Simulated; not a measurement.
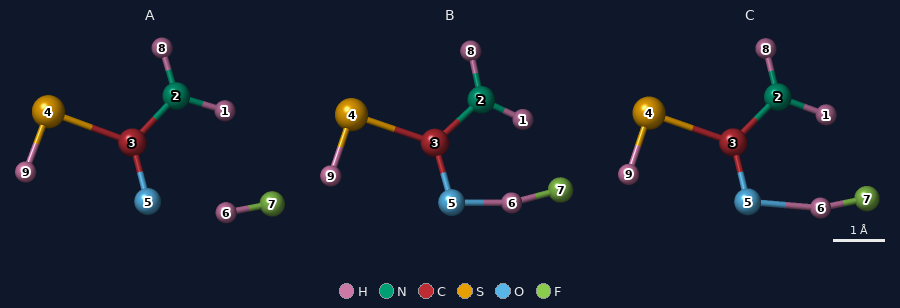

3 geometries from one relaxation of CH4FNOS (started from a transition state, displaced along its imaginary mode), in shuffled order. The picture is a ball-and-stick view, seen at a tilt.

Level of theory: RKS PBE0-D4/def2-TZVP. (force threshold 0.005 eV/Å; at most 200 steps)

Put them in the order of the run, from the start to the converged end.

Answer. B, C, A. They are steps 0, 4, 11, at +76.9 kJ/mol, +4.38 kJ/mol relative to the last. Over 10 accepted moves (11 points after the start) the energy falls by 76.9 kJ/mol. Largest force component: 6.7 eV/Å at the start, 0.0017 eV/Å at the end. The line search rejected the trial step at point 2 of the run, counted from 0. The atom that moves furthest after the best rigid fit is F7 (0.36 Å). Largest moves by element: F 0.36 Å, H 0.35 Å, N 0.12 Å, S 0.08 Å, O 0.08 Å, C 0.05 Å. Near-neighbour distances that change, for instance: O5–H6 1.213 → 1.590 Å, H1–N2 0.911 → 1.012 Å, H6–F7 1.040 → 0.959 Å, C3–S4 1.748 → 1.778 Å. Bonds break, among them: O5–H6 (1.21 → 1.59 Å). Among the angles between lasting bonds that change: H1–N2–C3 112.4° → 117.7°, N2–C3–S4 119.3° → 114.2°, N2–C3–O5 119.2° → 124.0°.

Time and hardware: the PBE0-D4/def2-TZVP run behind this (9 atoms in its input) took 35 s of wall time on 4 threads of Arm Neoverse V1. Command: `dft run in.yaml --threads 4 --pin off --events-out ev --progress --plain --max-ram 9574MiB`. The host was shared, so the time is rough. The program was a development build.
